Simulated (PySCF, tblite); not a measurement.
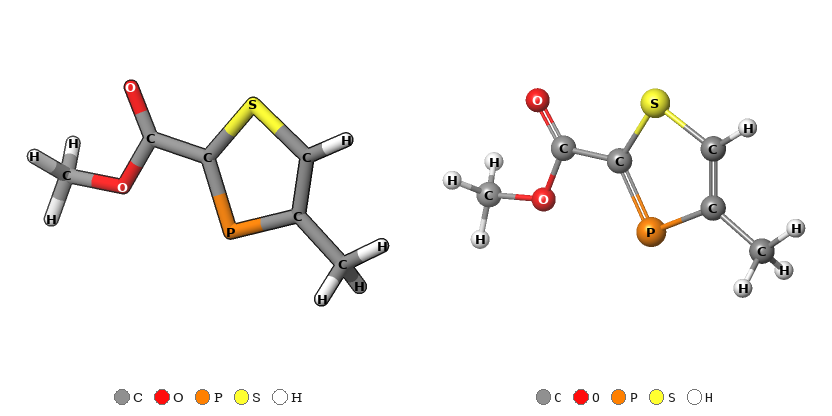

The same structure drawn twice, from different directions.

The geometry was computed by an optimisation with GFN2-xTB. A GFN2-xTB frequency run at this geometry shows a minimum.

Which formula does it have?

C6H7O2PS, 17 atoms: 6 carbon, 7 hydrogen, 2 oxygen, 1 phosphorus and 1 sulfur.

How many bonds of each kind are drawn?

7 C–H, 3 C–O, 3 C–C, 2 C–P, 2 C–S.

Write the SMILES.

COC(=O)c1pc(C)cs1

Describe its rings.

Independent rings (smallest set): 1 of 5 members, 1 of them aromatic.

Name some functional groups or characteristic bonds that it holds.

Among them: ester.

The parts below concern this one geometry. Atoms keep their numbers from picture to picture.

## Symmetry

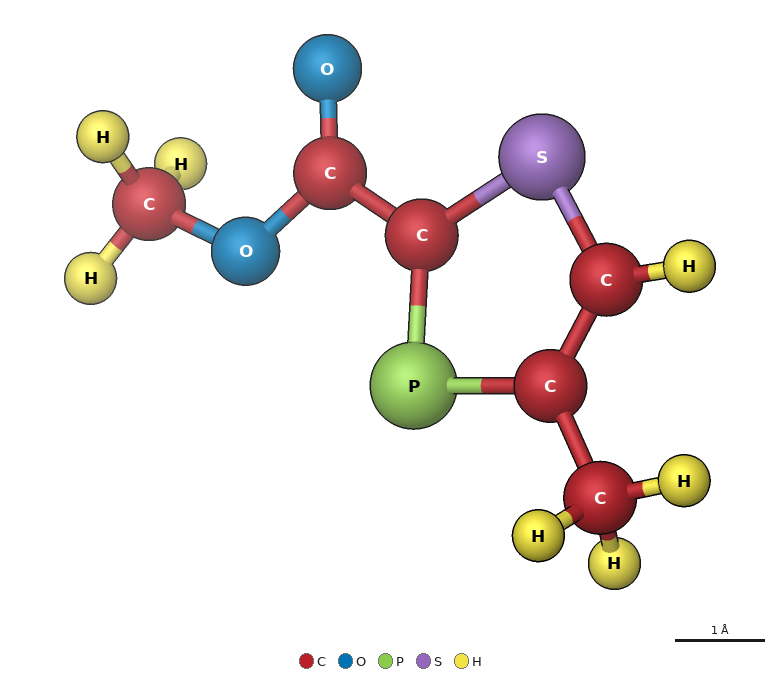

Atoms fade into the background with distance from the viewer. A GFN2-xTB frequency run at this geometry shows a minimum. Masses are those of the most abundant isotopes; constants are for the rigid equilibrium geometry.

Classify the rotor and give the rotational constants (MHz).

An asymmetric top (Cs): A = 2033, B = 679, C = 512 MHz. Ray's parameter κ is −0.78, nearer the prolate limit.

## Electronic properties

A GFN2-xTB frequency run at this geometry shows a minimum. Level of theory: PBE0/pcSseg-1, gas phase (PySCF 2.14.0).

What is the HOMO energy (Kohn–Sham orbital)?

−7.18 eV.

Give the dipole moment at this level.

2.33 D.

Estimate the HOMO–LUMO gap.

4.91 eV.

## Quadrupole coupling

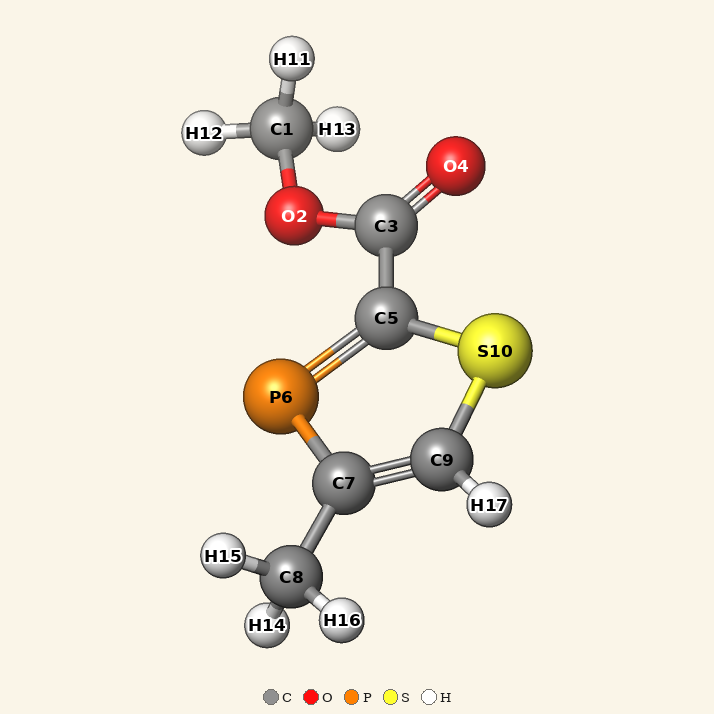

A GFN2-xTB frequency run at this geometry shows a minimum. Electric field gradients from the ground-state density, PBE0/pcSseg-1 (PySCF 2.14.0), non-relativistic apart from any core potentials.

Give the largest field-gradient component, the quadrupole coupling constant and the asymmetry for 17O at O2 (Q = −25.6 mb), 17O at O4 (Q = −25.6 mb), 33S at S10 (Q = −67.81 mb), 2H at H11 (Q = 2.86 mb), 2H at H12 (Q = 2.86 mb).

| atom | V_zz (a.u.) | e²qQ/h (MHz) | η |
| --- | --- | --- | --- |
| O2 | 1.752 | −10.54 | 0.49 |
| O4 | −1.558 | 9.37 | 0.09 |
| S10 | 1.761 | −28.1 | 0.50 |
| H11 | 0.295 | 0.199 | 0.10 |
| H12 | 0.307 | 0.206 | 0.08 |

## NMR shielding

The questions are on isotropic NMR shieldings of the C atoms. A GFN2-xTB frequency run at this geometry shows a minimum. Properties computed with GIAO PBE0/pcSseg-1 NMR shielding, non-relativistic, gas phase (PySCF 2.14.0).

List the isotropic NMR shieldings of the C atoms.

```
atom  σ (ppm)
  C1    133.3
  C3     17.2
  C5      3.6
  C7     15.0
  C8    164.9
  C9     40.1
```

## Bond orders

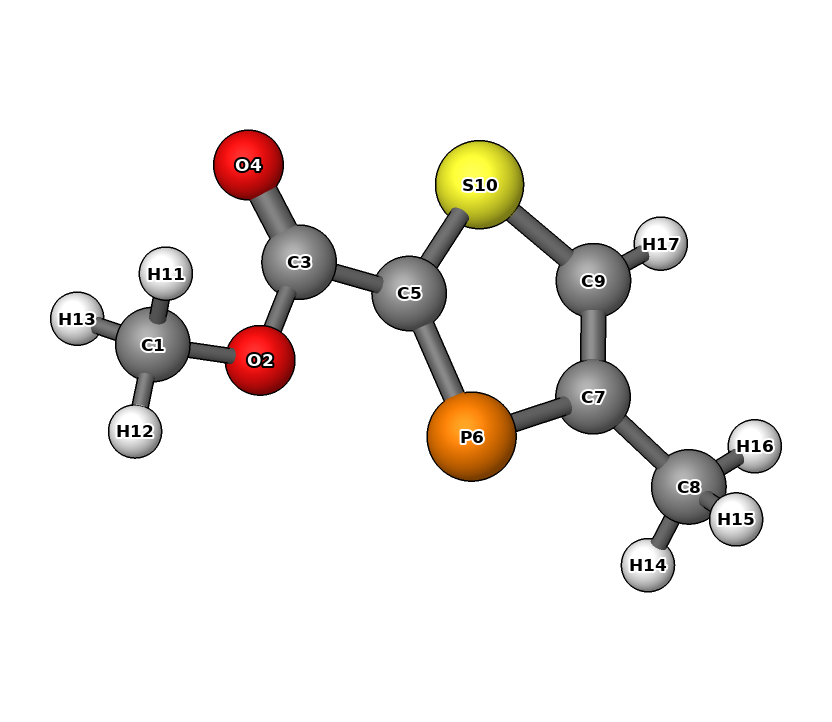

The thickness of each stick grows with its Mayer bond order. A GFN2-xTB frequency run at this geometry shows a minimum. Method: PBE0/pcSseg-1 (PySCF 2.14.0).

Which bond between heavy atoms has the highest Mayer bond order?

C3–O4, 1.95, at a length of 1.206 Å.

List the Mayer bond orders of C1–O2, O2–C3, C3–O4, C3–C5, C5–P6, C5–S10, P6–C7, C7–C8, C7–C9, C9–S10 (bonds between heavy atoms, one of each equivalent set).

```tsv
bond	Mayer order	length (Å)
C1–O2	0.87	1.417
O2–C3	1.08	1.349
C3–O4	1.95	1.206
C3–C5	0.98	1.451
C5–P6	1.38	1.721
C5–S10	1.16	1.726
P6–C7	1.11	1.781
C7–C8	1.05	1.498
C7–C9	1.58	1.358
C9–S10	1.19	1.713
```

The geometry is semi-empirical. Around P such bond lengths and angles can be off by a tenth of an ångström or more and by several degrees, and values that hang on the shape move with them.

Wall time with 17 atoms in the input: PBE0/pcSseg-1 NMR shielding in PySCF, 56 s, on one thread of Arm Neoverse V1. The hosts were shared with other jobs, which can slow a run.
